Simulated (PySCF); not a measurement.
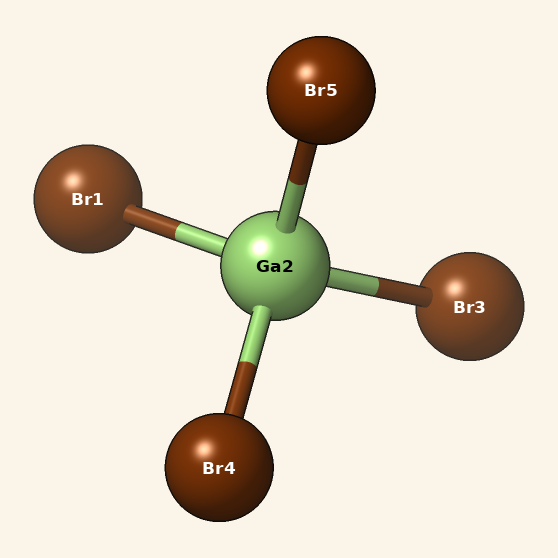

Atoms carry their numbers in the input. The species has charge −1 and is a spin singlet. Computed geometry: PBE0-D3(BJ)/def2-SVP optimisation. No frequency run is at hand to confirm it as a minimum.

What is the geometry at Ga2?

Answer. Ga2 has 4 neighbours (Br1 at 2.35, Br3 at 2.36, Br4 at 2.35, Br5 at 2.35 Å); the arrangement is tetrahedral.

The PBE0-D3(BJ)/def2-SVP geometry optimisation behind this (5 atoms in its input) took 80 s of wall time on one thread (processor not recorded).
